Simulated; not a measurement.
# CaSiS3 (model cell, started as cubic perovskite with Si in the octahedra), mode at Γ of 76.9i cm⁻¹, pattern of space group no. 9: energy from the parent against largest atomic shift, fitted and tested on a withheld row

System: CaSiS3 (model cell, started as cubic perovskite with Si in the octahedra), mode at Γ of 76.9i cm⁻¹, pattern of space group no. 9, 2 Ca, 2 Si and 6 S in the cell. Cell as run: a = 6.162, b = 6.162, c = 6.162 Å, angles 63.7, 63.7, 63.7°, 10 atoms. From the study “CaSiS3 in R-3c, a phase reached by a soft mode: a soft mode frozen in”.

Method: DFT LDA, scalar-relativistic, plane waves, PAW; PAW set soft_1. Settings shared by all rows: cutoff 420 eV, 6×6×6 k-mesh. Each path keeps the symmetry of its pattern, so a lower phase may lie along a pattern not tried. The starting cell was built on a prototype and not taken from a measurement, so the phase need not exist.

The table, with one value held back:

| largest atomic shift (Å) | energy from the parent (meV/atom) |
| --- | --- |
| 0 | 0.00 |
| 0.04 | ? |
| 0.08 | -0.74 |
| 0.14 | -1.96 |
| 0.22 | -3.14 |
| 0.32 | -0.23 |
| 0.45 | 21.16 |

**Question.** Choose a law, fit it, and give the withheld energy from the parent (largest atomic shift = 0.04 Å).

**Law.** Measured from the parent, where it is zero, the energy is expanded in even powers of the amplitude, as for a mode whose two signs are alike. In symbols, E = c2 u² + c4 u⁴ + c6 u⁶, with energy from the parent in meV/atom.

**Fit.** Least squares on 5 rows gives c2 = -124.123, c4 = 1252.93 and c6 = -612.131.

| largest atomic shift (Å) | computed | fit | computed − fit |
| --- | --- | --- | --- |
| 0.08 | -0.74 | -0.743 | 0.003 |
| 0.14 | -1.96 | -1.956 | -0.004 |
| 0.22 | -3.14 | -3.142 | 0.002 |
| 0.32 | -0.23 | -0.230 | 0.000 |
| 0.45 | 21.16 | 21.160 | 0.000 |

The quadratic term is negative, so the parent is unstable along this mode; the fit's minimum lies at u = 0.227 Å, 3.15 meV/atom down.

**Prediction.** At largest atomic shift = 0.04 Å the law predicts -0.195 meV/atom. The computed value is -0.20 meV/atom, within one unit of its last digit of the prediction. The row lies between zero, where the law vanishes, and the first fitted row, so this is an interpolation. The miss is of the size of the rounding of the printed values.

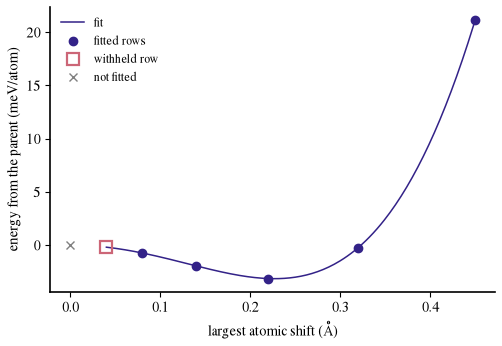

The rows, the fitted law and the withheld row.

Measured cost of this study's runs, whether or not they are used above (LDA, CaSiS3, cutoff 420 eV), all on 4 threads of Arm Neoverse V1, shared host:

| run | atoms | k-mesh | q-mesh | runs | wall time |
| --- | --- | --- | --- | --- | --- |
| SCF | 5 | 4×4×4 | – | 1 | 0.55 s |
| cell relaxation | 5 | 4×4×4 | – | 1 | 1.8 s |
| cell relaxation | 5 | 8×8×8 | – | 2 | 3.9 to 4.9 s each |
| DFPT phonons | 5 | 8×8×8 | – | 1 | 27 s |
| DFPT phonons | 5 | 8×8×8 | 4×4×4 | 1 | 11 min |
| SCF | 10 | 8×8×8 | – | 26 | 4 to 20 s each |
| cell relaxation | 10 | 8×8×8 | – | 6 | 29 s to 1.9 min each |
| DFPT phonons | 10 | 8×8×8 | – | 2 | 8.3 to 13 min each |
| cell relaxation | 10 | 6×6×6 | – | 1 | 13 s |
| DFPT phonons | 10 | 6×6×6 | – | 1 | 4.8 min |
| SCF | 20 | 6×6×6 | – | 24 | 22 to 47 s each |
| cell relaxation | 20 | 6×6×6 | – | 3 | 3.7 to 5.5 min each |
| SCF | 10 | 6×6×6 | – | 8 | 4.6 to 16 s each |

[Hosts, paths, dates, database ids (printed as entryN), source tags and the programs' standing remarks are cut or masked in the printed files.]
